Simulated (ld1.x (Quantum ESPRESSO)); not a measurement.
**Pseudopotential generation, with input and output: Dy**

System: dysprosium (Dy, Z = 66), core [Kr] 4d10 4f9, reference valence 5s2 5p6 5d1 6s1 6p0 (an ion of charge +1), valence charge 11.
Method: ultrasoft potential, PBE, scalar-relativistic, made with ld1.x (Quantum ESPRESSO) 7.5.

Input file:
```
 &input
   title='Dy', zed=66., rel=1, dft='PBE', iswitch=3,
   config='[Xe] 4f9 5d1 6s1 6p0',
   nld=3, rlderiv=3.90, eminld=-6.0, emaxld=5.0, deld=0.02
 /
 &inputp
   pseudotype=3, tm=.true., lloc=-2, rcloc=1.60,
   nlcc=.true., new_core_ps=.true., rcore=1.35,
   which_augfun='PSQ', rmatch_augfun_nc=.true.,
   file_pseudopw='Dy.UPF', file_wfcaegen='ae.wfc', file_wfcncgen='nc.wfc', file_beta='beta', file_chi='chi', file_wfcusgen='us.wfc'
 /
6
5S  1  0   2.00   0.00  1.65  2.96  0.0
6S  2  0   1.00   0.00  1.65  2.96  0.0
5P  2  1   6.00   0.00  2.20  2.65  0.0
6P  3  1   0.00   0.00  2.20  2.65  0.0
5D  3  2   1.00   0.00  2.65  3.60  0.0
5D  3  2   0.00  -0.20  2.65  3.60  0.0
 &test
   configts(1)='5s2 5p6 5d1 6s1 6p0'
 /
```

Input of the test run:
```
 &input
   title='Dy', zed=66., rel=1, dft='PBE', iswitch=2,
   config='[Xe] 4f9 5d1 6s1 6p0'
 /
 &test
   file_pseudo='Dy.UPF', nconf=8,
   configts(1)='5s2 5p6 5d1 6s1 6p0',
   configts(2)='5s2 5p6 5d1 6s2 6p0',
   configts(3)='5s2 5p6 5d1 6s0 6p0',
   configts(4)='5s2 5p6 5d0 6s0 6p0',
   configts(5)='5s2 5p6 5d1.5 6s1.5 6p0',
   configts(6)='5s2 5p6 5d2 6s1 6p0',
   configts(7)='5s2 5p6 5d2 6s0 6p0',
   configts(8)='5s1 5p6 5d1 6s2 6p0'
 /
```

Hardware: 1 CPU thread, shared host.

Launched with:
```bash
ld1.x < Dy.in > Dy.out
```

Log:
```
     Program LD1 v.7.5
     --------------------------- All-electron run ----------------------------

     Dy
     scalar relativistic calculation

     atomic number is 66.00
     dft =PBE   lsd =0 sic =0 latt =0  beta=0.20 tr2=1.0E-14
     Exchange-correlation= PBE
                           (   1   4   3   4   0   0   0)
     mesh =1265 r(mesh) = 100.51885 a.u. xmin = -7.00 dx = 0.01250
     1 Ry =  13.60569312 eV, c = 137.03599908

     n l     nl                  e(Ry)          e(Ha)          e(eV)
     1 0     1S 1( 2.00)     -3945.1034     -1972.5517    -53675.8666
     2 0     2S 1( 2.00)      -657.7777      -328.8888     -8949.5208
     2 1     2P 1( 6.00)      -583.6944      -291.8472     -7941.5673
     3 0     3S 1( 2.00)      -147.2407       -73.6203     -2003.3116
     3 1     3P 1( 6.00)      -124.5030       -62.2515     -1693.9500
     4 0     4S 1( 2.00)       -29.9373       -14.9687      -407.3179
     4 1     4P 1( 6.00)       -22.4435       -11.2218      -305.3599
     3 2     3D 1(10.00)       -95.2815       -47.6407     -1296.3705
     5 0     5S 1( 2.00)        -4.3576        -2.1788       -59.2879
     5 1     5P 1( 6.00)        -2.5699        -1.2849       -34.9650
     4 2     4D 1(10.00)       -12.2403        -6.1201      -166.5376
     4 3     4F 1( 9.00)        -1.1496        -0.5748       -15.6410
     5 2     5D 1( 1.00)        -0.6079        -0.3039        -8.2704
     6 0     6S 1( 1.00)        -0.7008        -0.3504        -9.5348
     6 1     6P 1( 0.00)        -0.4274        -0.2137        -5.8150

     final scf error:  9.9E-15 reached in  29 iterations

     Etot =  -24313.693979 Ry,  -12156.846989 Ha, -330804.658958 eV

     Ekin =   26234.235387 Ry,   13117.117694 Ha,  356934.955993 eV
     Encl =  -59443.040745 Ry,  -29721.520373 Ha, -808763.770678 eV
     Eh   =    9420.064020 Ry,    4710.032010 Ha,  128166.500257 eV
     Exc  =    -524.952640 Ry,    -262.476320 Ha,   -7142.344530 eV

     normalization and overlap integrals

     s(1S/1S) =  1.000000  <r> =   0.0211  <r2> =    0.0006  r(max) =   0.0134
     s(2S/2S) =  1.000000  <r> =   0.0898  <r2> =    0.0095  r(max) =   0.0760
     s(2P/2P) =  1.000000  <r> =   0.0795  <r2> =    0.0077  r(max) =   0.0614
     s(3S/3S) =  1.000000  <r> =   0.2345  <r2> =    0.0628  r(max) =   0.2145
     s(3P/3P) =  1.000000  <r> =   0.2334  <r2> =    0.0631  r(max) =   0.2118
     s(4S/4S) =  1.000000  <r> =   0.5293  <r2> =    0.3162  r(max) =   0.4955
     s(4P/4P) =  1.000000  <r> =   0.5607  <r2> =    0.3576  r(max) =   0.5145
     s(3D/3D) =  1.000000  <r> =   0.2121  <r2> =    0.0528  r(max) =   0.1734
     s(5S/5S) =  1.000000  <r> =   1.2821  <r2> =    1.8496  r(max) =   1.1449
     s(5P/5P) =  1.000000  <r> =   1.5062  <r2> =    2.5783  r(max) =   1.2974
     s(4D/4D) =  1.000000  <r> =   0.6076  <r2> =    0.4283  r(max) =   0.5341
     s(4F/4F) =  1.000000  <r> =   0.8163  <r2> =    0.8784  r(max) =   0.5341
     s(5D/5D) =  1.000000  <r> =   2.5328  <r2> =    7.6983  r(max) =   1.8877
     s(6S/6S) =  1.000000  <r> =   3.5693  <r2> =   14.3349  r(max) =   3.1122
     s(6P/6P) =  1.000000  <r> =   4.6051  <r2> =   23.8930  r(max) =   3.9962

     ------------------------ End of All-electron run ------------------------

     --------------------- Generating US pseudopotential ---------------------

      Generating local potential from pseudized AE potential:
      Matching radius rcloc =   1.6000
      Enforcing V''(0)=0 (lloc=-2)

      Local pseudo, rcloc= 1.585 Estimated cut-off energy=    12.59 Ry

      Computing core charge for nlcc:

       r > 1.36 : true rho core
      Core charge pseudized with two Bessel functions
      Integrated core pseudo-charge :   9.46
      Wfc-us  5S rcutus= 2.960  Estimated cut-off energy=     6.85 Ry
      Wfc-us  6S rcutus= 2.960  Estimated cut-off energy=    13.96 Ry
      Wfc-us  5P rcutus= 2.679  Estimated cut-off energy=    12.15 Ry
      Wfc-us  6P rcutus= 2.679  Estimated cut-off energy=    22.86 Ry
      Wfc-us  5D rcutus= 3.616  Estimated cut-off energy=     9.00 Ry
      Wfc-us  5D rcutus= 3.616  Estimated cut-off energy=    14.93 Ry

     Q pseudized with Bessel functions
     Expected ecutrho=      91.6928 due to l1=  0   l2=  2

     ------------------- End of pseudopotential generation -------------------

     --------------------------- All-electron run ----------------------------

     Dy
     scalar relativistic calculation

     atomic number is 66.00
     dft =PBE   lsd =0 sic =0 latt =0  beta=0.20 tr2=1.0E-14
     Exchange-correlation= PBE
                           (   1   4   3   4   0   0   0)
     mesh =1265 r(mesh) = 100.51885 a.u. xmin = -7.00 dx = 0.01250
     1 Ry =  13.60569312 eV, c = 137.03599908

     n l     nl                  e(Ry)          e(Ha)          e(eV)
     1 0     1S 1( 2.00)     -3945.1034     -1972.5517    -53675.8666
     2 0     2S 1( 2.00)      -657.7777      -328.8888     -8949.5208
     2 1     2P 1( 6.00)      -583.6944      -291.8472     -7941.5673
     3 0     3S 1( 2.00)      -147.2407       -73.6203     -2003.3116
     3 1     3P 1( 6.00)      -124.5030       -62.2515     -1693.9500
     4 0     4S 1( 2.00)       -29.9373       -14.9687      -407.3179
     4 1     4P 1( 6.00)       -22.4435       -11.2218      -305.3599
     3 2     3D 1(10.00)       -95.2815       -47.6407     -1296.3705
     5 0     5S 1( 2.00)        -4.3576        -2.1788       -59.2879
     5 1     5P 1( 6.00)        -2.5699        -1.2849       -34.9650
     4 2     4D 1(10.00)       -12.2403        -6.1201      -166.5376
     4 3     4F 1( 9.00)        -1.1496        -0.5748       -15.6410
     5 2     5D 1( 1.00)        -0.6079        -0.3039        -8.2704
     6 0     6S 1( 1.00)        -0.7008        -0.3504        -9.5348
     6 1     6P 1( 0.00)        -0.4274        -0.2137        -5.8150

     final scf error:  9.9E-15 reached in  29 iterations

     Etot =  -24313.693979 Ry,  -12156.846989 Ha, -330804.658958 eV

     Ekin =   26234.235387 Ry,   13117.117694 Ha,  356934.955993 eV
     Encl =  -59443.040745 Ry,  -29721.520373 Ha, -808763.770678 eV
     Eh   =    9420.064020 Ry,    4710.032010 Ha,  128166.500257 eV
     Exc  =    -524.952640 Ry,    -262.476320 Ha,   -7142.344530 eV

     normalization and overlap integrals

     s(1S/1S) =  1.000000  <r> =   0.0211  <r2> =    0.0006  r(max) =   0.0134
     s(2S/2S) =  1.000000  <r> =   0.0898  <r2> =    0.0095  r(max) =   0.0760
     s(2P/2P) =  1.000000  <r> =   0.0795  <r2> =    0.0077  r(max) =   0.0614
     s(3S/3S) =  1.000000  <r> =   0.2345  <r2> =    0.0628  r(max) =   0.2145
     s(3P/3P) =  1.000000  <r> =   0.2334  <r2> =    0.0631  r(max) =   0.2118
     s(4S/4S) =  1.000000  <r> =   0.5293  <r2> =    0.3162  r(max) =   0.4955
     s(4P/4P) =  1.000000  <r> =   0.5607  <r2> =    0.3576  r(max) =   0.5145
     s(3D/3D) =  1.000000  <r> =   0.2121  <r2> =    0.0528  r(max) =   0.1734
     s(5S/5S) =  1.000000  <r> =   1.2821  <r2> =    1.8496  r(max) =   1.1449
     s(5P/5P) =  1.000000  <r> =   1.5062  <r2> =    2.5783  r(max) =   1.2974
     s(4D/4D) =  1.000000  <r> =   0.6076  <r2> =    0.4283  r(max) =   0.5341
     s(4F/4F) =  1.000000  <r> =   0.8163  <r2> =    0.8784  r(max) =   0.5341
     s(5D/5D) =  1.000000  <r> =   2.5328  <r2> =    7.6983  r(max) =   1.8877
     s(6S/6S) =  1.000000  <r> =   3.5693  <r2> =   14.3349  r(max) =   3.1122
     s(6P/6P) =  1.000000  <r> =   4.6051  <r2> =   23.8930  r(max) =   3.9962

     ------------------------ End of All-electron run ------------------------

     Computing logarithmic derivative in   3.92205
     Computing logarithmic derivative in   3.92205
     Computing the partial wave expansion
     R is outside the sphere for l=    0 j= 0.00
     R is outside the sphere for l=    0 j= 0.00
     R is outside the sphere for l=    1 j= 0.00
     R is outside the sphere for l=    1 j= 0.00
     R is outside the sphere for l=    2 j= 0.00
     R is outside the sphere for l=    2 j= 0.00

     ---------------------- Testing the pseudopotential ----------------------

     Dy
     scalar relativistic calculation

     atomic number is 66.00   valence charge is 11.00
     dft =PBE   lsd =0 sic =0 latt =0  beta=0.20 tr2=1.0E-14
     mesh =1265 r(mesh) = 100.51885 xmin = -7.00 dx = 0.01250

     n l     nl             e AE (Ry)        e PS (Ry)    De AE-PS (Ry)
     1 0     5S   1( 2.00)       -4.35758       -4.35757       -0.00001
     2 1     5P   1( 6.00)       -2.56988       -2.56987       -0.00001
     3 2     5D   1( 1.00)       -0.60786       -0.60786       -0.00000
     2 0     6S   1( 1.00)       -0.70080       -0.70079       -0.00001
     3 1     6P   1( 0.00)       -0.42740       -0.42740       -0.00000

     eps = 8.4E-15  iter =  5

     Etot =  -24313.693979 Ry,  -12156.846989 Ha, -330804.658958 eV
     Etotps =   -93.738864 Ry,     -46.869432 Ha,   -1275.382223 eV

     Ekin =      13.874274 Ry,       6.937137 Ha,     188.769109 eV
     Encl =    -146.537394 Ry,     -73.268697 Ha,   -1993.742812 eV
     Ehrt =      53.917013 Ry,      26.958506 Ha,     733.578332 eV
     Ecxc =     -29.106274 Ry,     -14.553137 Ha,    -396.011038 eV
     (Ecc =     -16.008869 Ry,      -8.004434 Ha,    -217.811757 eV)
     Epseu=      14.113517 Ry,       7.056759 Ha,     192.024185 eV

     ---------------------- End of pseudopotential test ----------------------
```

Output of the test run (extracts):
```
     ---------------------- Testing the pseudopotential ----------------------

     Dy
     scalar relativistic calculation

     atomic number is 66.00   valence charge is 11.00
     dft =PBE   lsd =0 sic =0 latt =0  beta=0.20 tr2=1.0E-14
     mesh =1265 r(mesh) = 100.51885 xmin = -7.00 dx = 0.01250

     n l     nl             e AE (Ry)        e PS (Ry)    De AE-PS (Ry)
     1 0     5S   1( 2.00)       -4.35758       -4.35757       -0.00001
     2 1     5P   1( 6.00)       -2.56988       -2.56987       -0.00001
     3 2     5D   1( 1.00)       -0.60786       -0.60786       -0.00000
     2 0     6S   1( 1.00)       -0.70080       -0.70079       -0.00001
     3 1     6P   1( 0.00)       -0.42740       -0.42740       -0.00000

     eps = 8.4E-15  iter =  5

     Etot =  -24313.693979 Ry,  -12156.846989 Ha, -330804.658958 eV
     Etotps =   -93.738864 Ry,     -46.869432 Ha,   -1275.382223 eV

     Ekin =      13.874274 Ry,       6.937137 Ha,     188.769109 eV
     Encl =    -146.537394 Ry,     -73.268697 Ha,   -1993.742812 eV
     Ehrt =      53.917013 Ry,      26.958506 Ha,     733.578332 eV
     Ecxc =     -29.106274 Ry,     -14.553137 Ha,    -396.011038 eV
     (Ecc =     -16.008869 Ry,      -8.004434 Ha,    -217.811757 eV)
     Epseu=      14.113517 Ry,       7.056759 Ha,     192.024185 eV

     ---------------------- End of pseudopotential test ----------------------
```

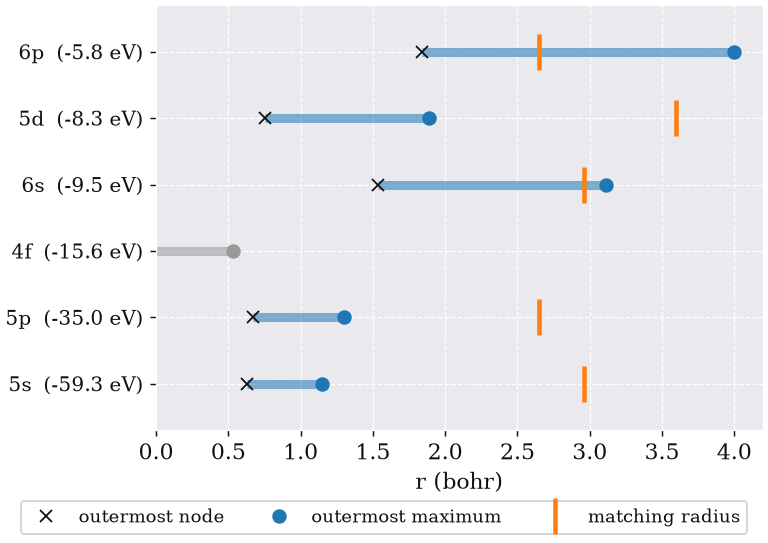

*Outer shells of the all-electron reference atom: each bar runs from the outermost node (or the nucleus) to the outermost maximum of u(r); the tick is the radius chosen for the pseudo-wave. Shells without a tick have no pseudo-wave of their own. Levels, nodes and maxima are from ld1.x, scalar-relativistic.*

- Radii against the shells: 5s: 2.96 bohr, outside the maximum; 5p: 2.65 bohr, outside the maximum; 6s: 2.96 bohr, between node and maximum; 5d: 3.60 bohr, outside the maximum; 6p: 2.65 bohr, between node and maximum. The p and d channels couldn't be tested for ghost states or cutoffs, since the overlap operator isn't positive definite there.

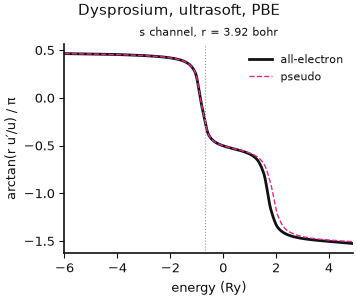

*Unwrapped phase arctan(r u′/u) in units of π against energy, all-electron (solid) and pseudo (dashed); the pseudo phase is matched to the all-electron one at the reference energy. Here u = r R(r). The dotted line marks the reference energy of the channel. Not drawn: d: not judged; p: not judged.*

- Range over which the phases agree within 0.05 rad: s: up to about 1.1 Ry.
- Poles, where the radial function vanishes at the test radius: s: all-electron at -0.0 and 3.9 Ry, pseudo at -0.0 and 4.6 Ry. The potential isn't sound: its overlap operator has a negative eigenvalue, -0.66.

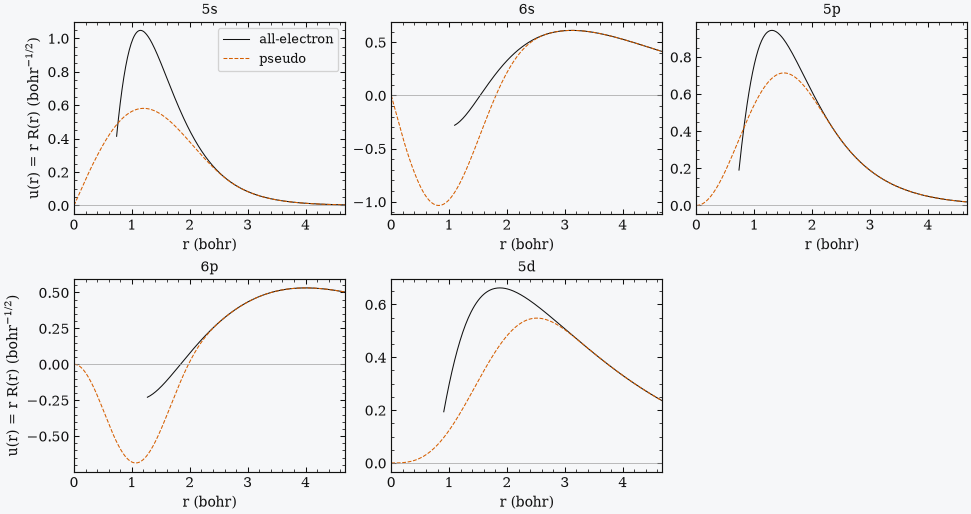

*Pseudo-waves (dashed) against the all-electron radial functions (solid). The innermost oscillations of some all-electron curves aren't drawn. Reference configuration 5s2 5p6 5d1 6s1 6p0.*

- Matching radii: 5s at 2.96 bohr; 6s at 2.96 bohr; 5p at 2.65 bohr; 6p at 2.65 bohr; 5d at 3.60 bohr. The curves merge smoothly, so the plot gives these only roughly.
- Nodes of the pseudo-waves: 5s has no node; 6s has a node at about 1.8 bohr; 5p has no node; 6p has a node at about 2.0 bohr; 5d has no node. A node in 6s and 6p is allowed, since a lower shell of the same l is also in the valence.

Key numbers:

- outcome: generated, but the overlap operator is not positive, so unusable
- configuration tests: test run stopped at test 1 of 7 (negative rho)
- lowest eigenvalue of the overlap operator S in a Bessel basis (separate test): -0.66 (d channel); it is negative, so in a basis up to 400 Ry S is not positive definite
- density cutoff estimated by the generator: 92 Ry
- range over which the phases arctan(r u′/u) at the test radius agree within 0.05 rad (a looser test near the poles than one of phase shifts): s: up to about 1.1 Ry; d: not judged; p: not judged
- wall time: 4 s

Remarks:

The p and d channels couldn't be tested for ghost states or cutoffs, since the overlap operator isn't positive definite there. The open f shell is frozen into the core, so the potential fits one valence alone and carries no f magnetism.
